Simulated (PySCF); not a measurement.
**C₂H₅ClSi: density, localisation and related maps**

```xyz
9

Cl   -1.2596   -1.6921   -1.0491
C    -0.6972   -0.5413    0.1701
C    -0.3149    0.8442   -0.3477
Si    1.1468   -0.1266    0.3404
H    -1.3729   -0.5718    1.0155
H    -0.4006    0.9794   -1.4167
H    -0.7479    1.6761    0.1911
H     2.0459   -0.7528   -0.6053
H     1.6140    0.1910    1.6765
```

Geometry: GFN2-xTB.

All numbers below come from PBE0/pcSseg-1, SCF density, gas phase, non-relativistic in PySCF.

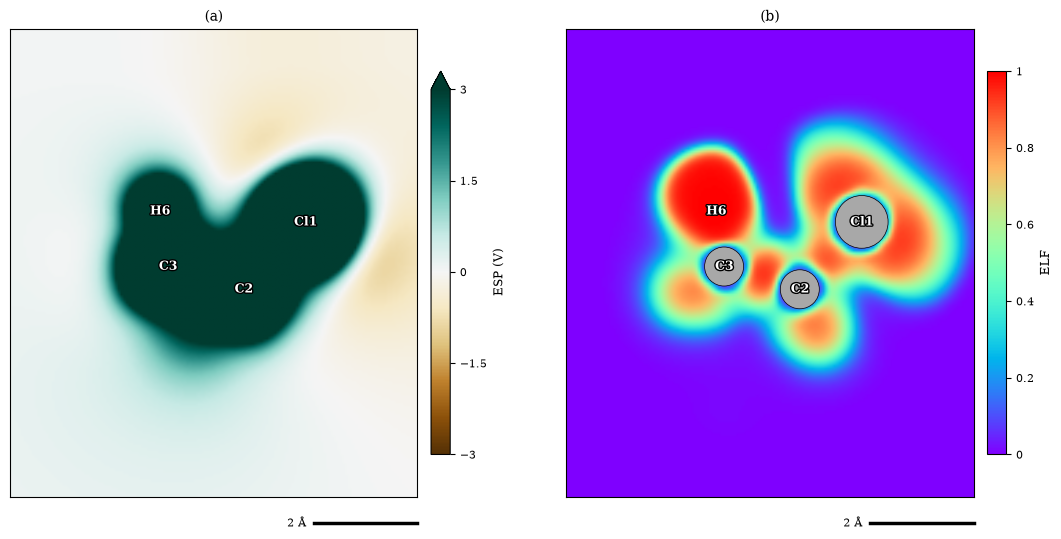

Figure 1. (a) molecular electrostatic potential; (b) electron localisation function on the plane of atoms Cl1, C2 and C3. Grey discs cover the atomic cores in the ELF map.

> What does the map show?

Atoms in the plane: Cl, C and H.
C–C (1.53 Å): the ELF peaks at about 0.90 between the atoms; a shared electron pair.
C–Cl (1.77 Å): the ELF peaks at about 0.90 between the atoms, as expected for a covalent bond.
C–H (1.08 Å): the ELF climbs to about 1 towards the hydrogen, as it does in any bond to H; an ordinary covalent bond to hydrogen.
The ELF also peaks beside Cl1, away from the bonds: lone-pair regions.
In this plane, outside the dense part of the molecule, the potential is most negative (−0.9 V) near Cl1.

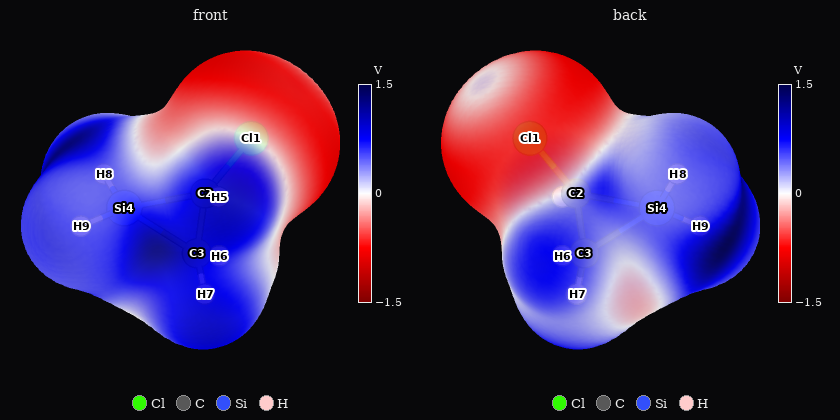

Figure 2. The molecular electrostatic potential painted on the density surface at 0.002 e/bohr³, seen from the front and from behind; the colour scale runs from red (negative) to blue (positive).

> Which sites attract a positive test charge, and which a negative one?

A positive charge is drawn to the negative regions and a negative charge to the positive ones. The most negative region (about −0.9 V, or −21 kcal/mol for a unit charge) lies over Cl1, the most positive (about +1.4 V, or +32 kcal/mol for a unit charge) over Si4.

> How polar is the molecule by this calculation?

Its dipole moment is 2.23 D.

The PBE0/pcSseg-1 NMR shielding run behind this (9 atoms in its input) took 11 s on one thread of Arm Neoverse V1, with a peak memory of 0.5 GiB. The host was shared with other jobs, which can slow a run.
